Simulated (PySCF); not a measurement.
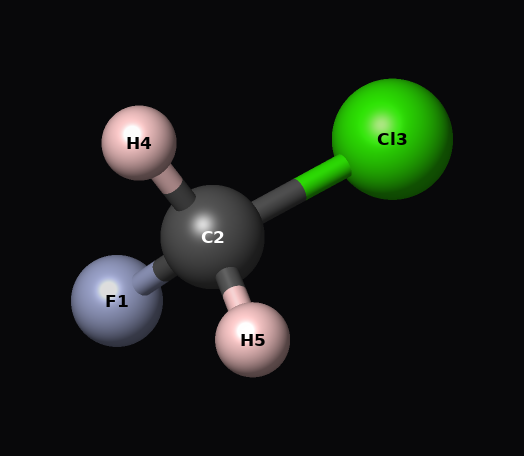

Computed geometry: GFN2-xTB optimisation. No frequency run is at hand to confirm it as a minimum. Method: B3LYP/pcJ-1 indirect spin-spin coupling, non-relativistic, gas phase (PySCF 2.14.0). Isotopes: 13C, 19F, 1H.

Give the spin–spin coupling constants of these pairs, with the number of bonds between them: F1/C2, C2/H4, C2/H5, F1/H4, F1/H5, H4/H5.

```tsv
pair	bonds apart	J (Hz)
F1, C2	1	−311.7
C2, H4	1	186.7
C2, H5	1	186.7
F1, H4	2	52.0
F1, H5	2	52.0
H4, H5	2	−1.8
```

Density functionals are unreliable for couplings to fluorine, so those rows may be far off.

The B3LYP/pcJ-1 indirect spin-spin coupling run behind this (5 atoms in its input) needed 2.7 s (wall time) on one thread (processor not recorded).
